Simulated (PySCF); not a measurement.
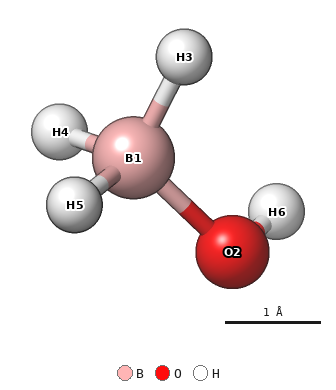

Figure 1. The structure as given in the input (ball-and-stick view, seen at a tilt; atoms are numbered from 1 in the order of the input).

## Run report: BH4O (charge −1), NMR shielding calculation

BH4O, charge −1, computed with GIAO KT3/def2-QZVP NMR shielding, non-relativistic, gas phase (PySCF 2.14.0).

The geometry comes from this level: GFN2-xTB. Figures and captions count atoms from 1; the log counts them from 0 in places.

Input file:
```
{"job": {"kind": "nmr", "xc": "KT3", "basis": "def2-QZVP", "pop": false}, "charge": -1, "multiplicity": 1}
B     -0.362269    -0.032885     0.054843
O      1.086549     0.026636     0.464044
H     -0.703661     1.021675    -0.513724
H     -0.559497    -0.973763    -0.736916
H     -1.031806    -0.193667     1.059636
H      1.573805     0.153995    -0.349458
```

The first line tells a small driver script what to run in PySCF; the rest is the geometry in Å.

Launched with:
```bash
OMP_NUM_THREADS=1 python <driver script> task.json out
```

What the program printed:
```
coarse grid: 4656 points
cycle   1  E = -103.8192019560  dE =  1.333e-02  |g| = 9.405e-01  |ddm| = 1.303e+00
cycle   2  E = -101.3321132269  dE =  2.487e+00  |g| = 2.779e+00  |ddm| = 6.358e+01
cycle   3  E = -104.0039641370  dE = -2.672e+00  |g| = 2.916e-01  |ddm| = 6.343e+01
cycle   4  E = -104.0122764824  dE = -8.312e-03  |g| = 2.189e-01  |ddm| = 3.703e-01
cycle   5  E = -104.0261924811  dE = -1.392e-02  |g| = 3.231e-02  |ddm| = 3.261e-01
cycle   6  E = -104.0265043213  dE = -3.118e-04  |g| = 5.132e-03  |ddm| = 4.625e-02
cycle   7  E = -104.0265126515  dE = -8.330e-06  |g| = 1.195e-03  |ddm| = 8.474e-03
final grid: 43904 points
cycle   8  E = -104.0309682438  dE = -4.810e-04  |g| = 1.187e-02  |ddm| = 1.020e-01
cycle   9  E = -104.0309298843  dE =  3.836e-05  |g| = 1.718e-02  |ddm| = 1.841e-02
cycle  10  E = -104.0309783266  dE = -4.844e-05  |g| = 4.052e-03  |ddm| = 1.732e-02
cycle  11  E = -104.0309812745  dE = -2.948e-06  |g| = 8.237e-04  |ddm| = 4.890e-03
cycle  12  E = -104.0309814643  dE = -1.898e-07  |g| = 1.388e-04  |ddm| = 1.322e-03
cycle  13  E = -104.0309814703  dE = -5.948e-09  |g| = 2.821e-05  |ddm| = 2.302e-04
cycle  14  E = -104.0309814705  dE = -2.321e-10  |g| = 2.927e-06  |ddm| = 4.838e-05
```

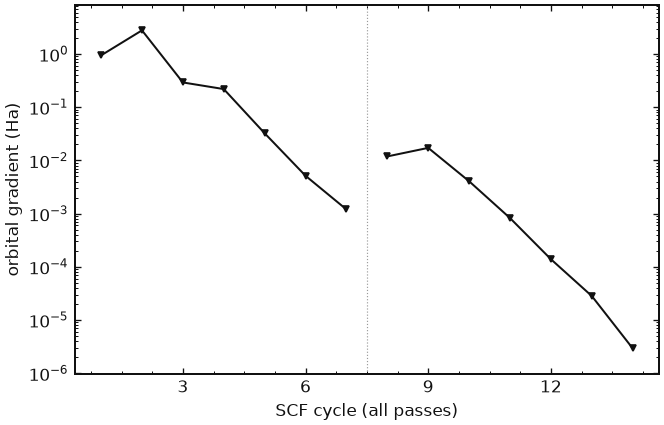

Figure 2. Convergence of the self-consistent field: orbital gradient against the SCF cycle. The dotted line marks the change from a coarse to the final integration grid. The first 7 cycles use a coarse grid, the final grid takes over at cycle 8, and the field converges after 14 cycles in all.

```
converged SCF energy = -104.0309814705

GIAO shielding tensors (ppm)
atom      isotropic    diamagn.    paramagn.     s11        s22        s33       span
  0 B      118.192     176.679     -58.488     96.926    101.740    155.908     58.982
  1 O      315.840     404.631     -88.791    251.034    295.046    401.440    150.406
  2 H       28.290      28.955      -0.665     25.498     26.421     32.953      7.455
  3 H       28.294      28.959      -0.666     25.504     26.426     32.951      7.447
  4 H       28.953      29.186      -0.232     26.457     27.511     32.891      6.434
  5 H       35.199      34.613       0.586     26.134     34.032     45.431     19.296
```

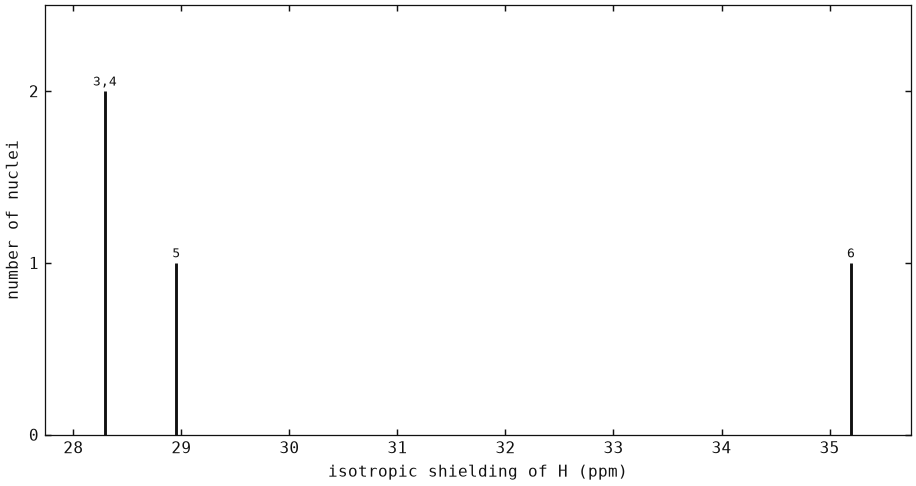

Figure 3. Isotropic shieldings of the hydrogen nuclei in this fixed geometry, labelled by atom number; shielding grows to the right, so chemical shift grows to the left. The least shielded is H3 (28.3 ppm), the most shielded H6 (35.2 ppm).

Results in brief:

| quantity | value |
| --- | --- |
| outcome | converged |
| total energy | −104.030981 hartree |
| HOMO | 0.61 eV |
| LUMO | 4.59 eV |
| isotropic shielding, B | 118.2 ppm |
| isotropic shielding, O | 315.8 ppm |
| isotropic shielding, H | 28.3 to 35.2 ppm |
| hardware | 1 CPU thread, shared host |
| wall time | 17 s |
| peak memory | 0.59 GiB |

Remarks:

Settings chosen away from the usual ones: KT3/def2-QZVP. The highest filled orbital lies above zero: either the extra electron isn't bound at this level, or the self-interaction error of the functional lifts the level.

Hardware used: one thread of Intel Xeon at 2.7 GHz. The machine was shared with other jobs.
